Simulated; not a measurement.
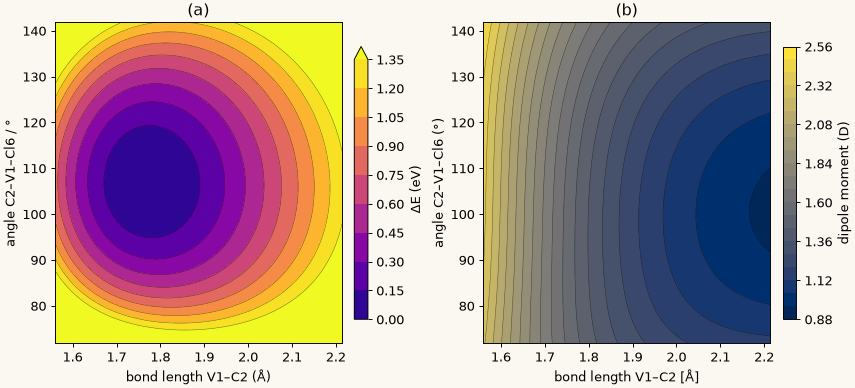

V(CH2)Cl3. Coordinates scanned: (1) bond length V1–C2; (2) angle C2–V1–Cl6. Nothing is relaxed (all other coordinates rigid). The scan uses an 11 × 11 grid. Points are written as (first, second). Energies: eV, counted from the relaxed molecule at the same level. Level of theory: RKS PBE-D4/def2-SVP.

Panel (a) is the energy; panel (b) is the computed dipole moment, in D.

The picture shows filled contours, one colour for all values above the top of the scale. Between grid points the surface is interpolated.

Question: How does the dipole moment vary over the map, and what is it at the lowest grid point?

Answer: Leaving out the highest fifth of the energies, it runs from 0.94 D at (2.214 Å, 99.8°) to 2.40 D at (1.559 Å, 127.8°). At the lowest grid point, (1.755 Å, 106.8°), it is 1.57 D.

Time and hardware: the run behind this (7 atoms in its input) took 18 min (wall time) on one thread of Arm Neoverse V1. The host was shared, and the program was a development build.
